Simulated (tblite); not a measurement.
**Run report: C3H20S13Zr3, geometry relaxation (part 3 of 3)**

Continued. System: C3H20S13Zr3. Method: GFN1-xTB geometry optimisation, gas phase (tblite 0.8.0). 

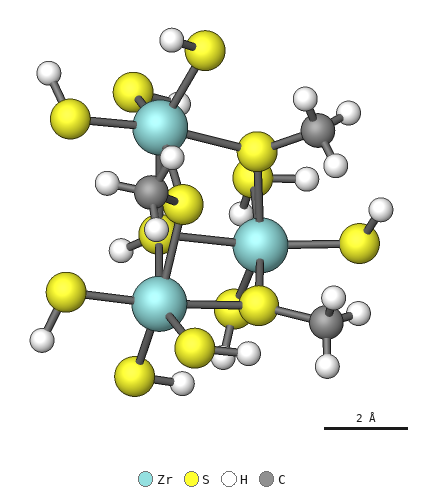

*The geometry at step 219 of the log (ball-and-stick view, seen at a tilt).*

## Trajectory as extended XYZ, continued
```
39
Properties=species:S:1:pos:R:3:forces:R:3 step=142 energy=-1902.14857
Zr   -2.4105   -1.0844   -0.5168   -0.0110  -0.0020   0.0030
Zr    1.8152   -1.3208   -0.7170    0.0060  -0.0050  -0.0010
Zr   -0.1357    2.5784   -0.6126    0.0140  -0.0010  -0.0040
S    -4.1670    0.1251   -1.5972   -0.0110  -0.0340  -0.0180
S    -2.3582   -2.7924   -2.2269    0.0040   0.0220   0.0050
S    -1.6319    0.9976    0.7684   -0.0290   0.0420  -0.0310
S    -3.7039   -1.9913    1.2930   -0.0190  -0.0080   0.0360
S    -0.1506   -0.0036   -1.8468   -0.0270  -0.0090   0.0180
S    -0.1663   -2.2385    0.3942    0.0180   0.0180  -0.0180
S     3.8319   -0.1200   -2.2125   -0.0270  -0.0290  -0.0230
S     2.0650   -2.9031   -2.5013   -0.0190   0.0070  -0.0120
S     1.8434    1.0274    0.1940   -0.0190  -0.0160   0.0170
S     3.4817   -2.1218    0.8268   -0.0060   0.0310  -0.0150
S    -2.0840    3.5382   -1.6150   -0.0110   0.0040  -0.0060
S     1.3407    3.3052   -2.3721    0.0010   0.0010  -0.0270
S     0.3871    4.1405    1.1381   -0.0370   0.0010   0.0490
H     4.6211    0.1813   -1.1994    0.0380  -0.0250  -0.0010
H     4.5877   -1.1207   -2.6343   -0.0170   0.0390   0.0180
H     0.9401   -3.6089   -2.4987    0.0250   0.0050   0.0170
H    -0.7884    4.2645    1.7524    0.0350   0.0090  -0.0180
H    -4.8105   -0.8069   -2.2951    0.0290   0.0210   0.0160
H    -1.3458   -3.5489   -1.8049   -0.0020  -0.0150  -0.0040
H     3.4205   -1.3459    1.9006   -0.0060  -0.0230  -0.0270
H    -1.6044    4.5091   -2.3869   -0.0180  -0.0110   0.0280
H     2.4359    2.5996   -2.0928    0.0030  -0.0100   0.0040
H    -2.7755   -2.2244    2.2189    0.0010  -0.0030  -0.0200
C     2.4488    1.3262    1.8896    0.0070  -0.0060   0.0060
H     2.1059    2.3119    2.2111    0.0060   0.0020  -0.0250
H     3.5374    1.2967    1.8836    0.0090   0.0260   0.0580
H     2.0632    0.5723    2.5756   -0.0040  -0.0120   0.0050
C    -3.1237    1.7742    1.4894    0.0160   0.0180   0.0410
H    -3.9192    1.0259    1.5454    0.0260   0.0540   0.0050
H    -3.4568    2.6225    0.8880    0.0370  -0.0690  -0.0200
H    -2.8787    2.1196    2.4952   -0.0210  -0.0260  -0.0530
C     0.1572   -3.0939    1.9717    0.0000   0.0240   0.0160
H     1.2339   -3.2283    2.0931    0.0130  -0.0140   0.0120
H    -0.3317   -4.0661    1.9558   -0.0130   0.0000  -0.0080
H    -0.2307   -2.5029    2.8005   -0.0030  -0.0020  -0.0120
H    -0.2488   -0.1728   -3.1575    0.0120  -0.0070  -0.0110
39
Properties=species:S:1:pos:R:3:forces:R:3 step=180 energy=-1902.18643
Zr   -2.4160   -1.1295   -0.4746    0.0130   0.0030  -0.0190
Zr    1.8342   -1.2815   -0.7318    0.0140   0.0070   0.0350
Zr   -0.1146    2.5632   -0.5671    0.0000   0.0060   0.0140
S    -4.2174    0.0311   -1.5320    0.0090   0.0200  -0.0010
S    -2.3737   -2.8477   -2.1753    0.0030   0.0320  -0.0060
S    -1.6343    0.9766    0.7796   -0.0050  -0.0020  -0.0180
S    -3.6774   -2.0341    1.3571   -0.0380   0.0070  -0.0040
S    -0.1695    0.0023   -1.8290   -0.0180  -0.0390  -0.0010
S    -0.1311   -2.2210    0.3935   -0.0040  -0.0260   0.0080
S     3.8629   -0.0429   -2.1695   -0.0190  -0.0070  -0.0200
S     2.0855   -2.7969   -2.5768   -0.0220  -0.0090   0.0240
S     1.8691    1.0322    0.2683   -0.0070   0.0160   0.0370
S     3.5570   -2.1113    0.7338   -0.0010  -0.0130   0.0000
S    -2.0994    3.6002   -1.4112    0.0020  -0.0110  -0.0150
S     1.3164    3.2017   -2.4031   -0.0190   0.0230  -0.0090
S     0.4462    4.1139    1.1807   -0.0290   0.0120   0.0120
H     4.7768   -0.1989   -1.2288    0.0130  -0.0200   0.0150
H     4.3701   -0.9899   -2.9398   -0.0100  -0.0060  -0.0130
H     1.0516   -3.6290   -2.5088    0.0360   0.0320   0.0010
H    -0.7357    4.6492    1.4766    0.0340  -0.0070  -0.0060
H    -4.7963   -0.8812   -2.3049    0.0200  -0.0010   0.0150
H    -1.2827   -3.5429   -1.8583    0.0140   0.0060   0.0160
H     3.4862   -1.4514    1.8807   -0.0180   0.0150  -0.0240
H    -1.7084    4.6605   -2.1075    0.0180   0.0100   0.0020
H     2.3883    2.4589   -2.1298    0.0140  -0.0080  -0.0010
H    -2.7246   -2.4651    2.1780    0.0260  -0.0190   0.0240
C     2.3742    1.2660    2.0093   -0.0220   0.0130  -0.0040
H     1.9705    2.2195    2.3543   -0.0170  -0.0020   0.0050
H     3.4617    1.2958    2.0754   -0.0200  -0.0390  -0.0250
H     1.9866    0.4640    2.6388    0.0140   0.0020  -0.0300
C    -3.1295    1.8469    1.3685   -0.0180   0.0030  -0.0220
H    -3.8858    1.1109    1.6447    0.0030  -0.0200   0.0130
H    -3.5226    2.4950    0.5847   -0.0270   0.0170  -0.0010
H    -2.8712    2.4473    2.2400    0.0230  -0.0150   0.0040
C     0.1696   -3.0415    1.9951    0.0200   0.0040  -0.0120
H     1.2423   -3.1895    2.1306    0.0190   0.0060   0.0100
H    -0.3305   -4.0086    2.0019   -0.0160   0.0200  -0.0200
H    -0.2199   -2.4230    2.8023    0.0110  -0.0040   0.0070
H    -0.2140   -0.1293   -3.1481    0.0050  -0.0020   0.0100
39
Properties=species:S:1:pos:R:3:forces:R:3 step=219 energy=-1902.20825
Zr   -2.3883   -1.1249   -0.4660    0.0060  -0.0150   0.0010
Zr    1.8468   -1.2425   -0.7058   -0.0100  -0.0090   0.0120
Zr   -0.1266    2.6070   -0.5661    0.0000  -0.0050  -0.0050
S    -4.1858    0.0430   -1.5194   -0.0070   0.0030  -0.0080
S    -2.2956   -2.8198   -2.1863   -0.0030  -0.0140   0.0010
S    -1.6621    1.0138    0.7430    0.0240   0.0290   0.0040
S    -3.6500   -2.0438    1.3593   -0.0060  -0.0020  -0.0070
S    -0.1692    0.0056   -1.8206    0.0240  -0.0010   0.0030
S    -0.1021   -2.2079    0.4221   -0.0180   0.0040   0.0020
S     3.9134   -0.0911   -2.1633   -0.0180   0.0270  -0.0170
S     2.1215   -2.7569   -2.5494    0.0120   0.0030   0.0120
S     1.8448    1.0686    0.2888   -0.0230   0.0140  -0.0130
S     3.5546   -2.0833    0.7742    0.0010  -0.0020  -0.0190
S    -2.0698    3.7206   -1.4104    0.0070  -0.0060   0.0110
S     1.3137    3.2193   -2.4046   -0.0020  -0.0110   0.0010
S     0.4496    4.1399    1.1908    0.0100  -0.0060  -0.0030
H     4.8574   -0.6086   -1.3960    0.0170  -0.0120   0.0140
H     4.0957   -0.9710   -3.1321    0.0050  -0.0160  -0.0110
H     1.1322   -3.6389   -2.5069   -0.0120   0.0030   0.0010
H    -0.6702    4.8359    1.3512   -0.0120   0.0100   0.0090
H    -4.7682   -0.8795   -2.2777   -0.0030   0.0010   0.0040
H    -1.2001   -3.4925   -1.8326    0.0000   0.0050  -0.0060
H     3.5262   -1.3458    1.8746    0.0000   0.0030  -0.0110
H    -1.6088    4.8189   -1.9994    0.0040  -0.0120  -0.0010
H     2.3721    2.4509   -2.1438   -0.0010   0.0040   0.0020
H    -2.7185   -2.6612    2.0815    0.0020  -0.0100   0.0030
C     2.2467    1.2120    2.0639   -0.0080   0.0020  -0.0120
H     1.8312    2.1490    2.4379    0.0050  -0.0040  -0.0010
H     3.3298    1.2220    2.1816   -0.0150  -0.0020   0.0280
H     1.8208    0.3794    2.6250    0.0040   0.0040  -0.0020
C    -3.1732    1.8423    1.3492   -0.0030   0.0050   0.0090
H    -3.8555    1.0861    1.7407    0.0000  -0.0020   0.0000
H    -3.6606    2.3915    0.5426    0.0080   0.0010   0.0060
H    -2.8995    2.5313    2.1480   -0.0010  -0.0050  -0.0140
C     0.2442   -3.0132    2.0210    0.0030   0.0030   0.0080
H     1.3143   -3.2142    2.0996    0.0150  -0.0050   0.0080
H    -0.3064   -3.9504    2.0718   -0.0070  -0.0080  -0.0090
H    -0.0658   -2.3645    2.8387   -0.0020   0.0130   0.0040
H    -0.2438   -0.2069   -3.1277    0.0040   0.0130  -0.0040
39
Properties=species:S:1:pos:R:3:forces:R:3 step=221 energy=-1902.20875
Zr   -2.3876   -1.1260   -0.4658    0.0010   0.0010   0.0040
Zr    1.8476   -1.2411   -0.7036   -0.0130  -0.0060  -0.0010
Zr   -0.1258    2.6082   -0.5631    0.0030   0.0080  -0.0070
S    -4.1856    0.0424   -1.5191    0.0030   0.0060   0.0020
S    -2.2951   -2.8217   -2.1851   -0.0100  -0.0070   0.0020
S    -1.6619    1.0161    0.7419    0.0090   0.0110   0.0080
S    -3.6463   -2.0427    1.3632   -0.0090   0.0020  -0.0170
S    -0.1675    0.0053   -1.8201    0.0130  -0.0010  -0.0040
S    -0.1024   -2.2075    0.4230   -0.0050   0.0050   0.0050
S     3.9194   -0.0951   -2.1666    0.0070  -0.0110  -0.0170
S     2.1224   -2.7544   -2.5477    0.0090  -0.0050   0.0080
S     1.8434    1.0705    0.2884   -0.0030   0.0090  -0.0120
S     3.5549   -2.0823    0.7751    0.0070  -0.0040  -0.0120
S    -2.0681    3.7240   -1.4043   -0.0040  -0.0050   0.0060
S     1.3168    3.2177   -2.4009    0.0010  -0.0110  -0.0020
S     0.4495    4.1419    1.1940   -0.0020  -0.0010  -0.0040
H     4.8644   -0.6256   -1.4075   -0.0040   0.0060   0.0060
H     4.0907   -0.9737   -3.1400   -0.0070   0.0050   0.0040
H     1.1331   -3.6369   -2.5085   -0.0090   0.0060   0.0010
H    -0.6675    4.8448    1.3490    0.0020   0.0000   0.0060
H    -4.7698   -0.8789   -2.2767   -0.0070  -0.0060  -0.0010
H    -1.1958   -3.4879   -1.8324    0.0080  -0.0020  -0.0060
H     3.5318   -1.3418    1.8736    0.0000   0.0030  -0.0110
H    -1.6109    4.8231   -1.9942    0.0080  -0.0090  -0.0030
H     2.3730    2.4452   -2.1428   -0.0060   0.0070   0.0010
H    -2.7161   -2.6732    2.0749    0.0060  -0.0130   0.0070
C     2.2387    1.2109    2.0649   -0.0120   0.0030  -0.0040
H     1.8217    2.1473    2.4382   -0.0010   0.0040   0.0050
H     3.3206    1.2205    2.1913   -0.0070  -0.0040   0.0110
H     1.8093    0.3776    2.6214   -0.0030  -0.0060   0.0120
C    -3.1746    1.8427    1.3471   -0.0120   0.0090  -0.0040
H    -3.8554    1.0872    1.7432    0.0160   0.0050   0.0020
H    -3.6653    2.3868    0.5389    0.0120  -0.0020   0.0040
H    -2.9006    2.5377    2.1404   -0.0040  -0.0090  -0.0020
C     0.2475   -3.0112    2.0223    0.0030   0.0010  -0.0010
H     1.3179   -3.2136    2.0977    0.0010  -0.0050   0.0100
H    -0.3053   -3.9472    2.0746    0.0000  -0.0070  -0.0040
H    -0.0596   -2.3610    2.8399    0.0000   0.0120   0.0050
H    -0.2471   -0.2077   -3.1271    0.0080   0.0130   0.0020
39
Properties=species:S:1:pos:R:3:forces:R:3 step=223 energy=-1902.20914
Zr   -2.3873   -1.1264   -0.4650   -0.0020   0.0180  -0.0010
Zr    1.8464   -1.2430   -0.7016   -0.0030   0.0070  -0.0080
Zr   -0.1245    2.6095   -0.5615    0.0050   0.0120  -0.0010
S    -4.1852    0.0434   -1.5183    0.0090  -0.0020   0.0040
S    -2.2957   -2.8227   -2.1841   -0.0070  -0.0040   0.0040
S    -1.6597    1.0182    0.7422   -0.0050  -0.0060   0.0100
S    -3.6476   -2.0455    1.3613   -0.0040   0.0000  -0.0110
S    -0.1645    0.0053   -1.8206   -0.0010  -0.0010  -0.0020
S    -0.1046   -2.2067    0.4261    0.0120   0.0060   0.0100
S     3.9230   -0.0982   -2.1669   -0.0010  -0.0020  -0.0050
S     2.1212   -2.7546   -2.5468    0.0060  -0.0130   0.0060
S     1.8427    1.0704    0.2886    0.0080  -0.0010  -0.0020
S     3.5584   -2.0816    0.7732    0.0040  -0.0040  -0.0060
S    -2.0678    3.7260   -1.3973   -0.0130  -0.0010  -0.0030
S     1.3169    3.2168   -2.4000    0.0010  -0.0050  -0.0090
S     0.4513    4.1483    1.1910   -0.0080   0.0020   0.0000
H     4.8686   -0.6319   -1.4109   -0.0060   0.0030   0.0020
H     4.0892   -0.9744   -3.1429   -0.0040  -0.0040   0.0010
H     1.1293   -3.6348   -2.5133   -0.0050   0.0090   0.0020
H    -0.6658    4.8522    1.3446    0.0110  -0.0080   0.0030
H    -4.7737   -0.8797   -2.2709   -0.0050  -0.0030   0.0020
H    -1.1901   -3.4816   -1.8371    0.0080  -0.0020  -0.0060
H     3.5393   -1.3396    1.8710    0.0000   0.0010  -0.0140
H    -1.6113    4.8229   -1.9916    0.0070  -0.0080  -0.0020
H     2.3709    2.4416   -2.1419   -0.0010   0.0040   0.0010
H    -2.7161   -2.6789    2.0697    0.0000  -0.0110   0.0050
C     2.2342    1.2085    2.0662   -0.0090   0.0010   0.0080
H     1.8167    2.1444    2.4398   -0.0070   0.0080   0.0060
H     3.3155    1.2179    2.1984   -0.0050  -0.0040  -0.0050
H     1.8039    0.3748    2.6215   -0.0100  -0.0060   0.0080
C    -3.1752    1.8424    1.3446    0.0040  -0.0010  -0.0110
H    -3.8534    1.0859    1.7430    0.0110   0.0040   0.0040
H    -3.6665    2.3821    0.5343    0.0010   0.0030  -0.0050
H    -2.9031    2.5408    2.1349   -0.0030  -0.0010   0.0110
C     0.2495   -3.0093    2.0254   -0.0020  -0.0030  -0.0020
H     1.3206   -3.2105    2.0988   -0.0130  -0.0050   0.0080
H    -0.3029   -3.9460    2.0766    0.0100   0.0030   0.0070
H    -0.0567   -2.3595    2.8442    0.0010   0.0020  -0.0090
H    -0.2512   -0.2066   -3.1274    0.0130   0.0100   0.0030
```

## Results in brief

```csv
quantity,value
outcome,converged
total energy,−1902.2091 eV
HOMO,−10.09 eV
LUMO,−8.98 eV
point group,C1
dipole moment,8.73 D
wall time,23 s (CPU time 31 s)
peak memory,0.17 GiB
```

Hardware: 2 threads of Arm Neoverse N1. The host was shared with other jobs.
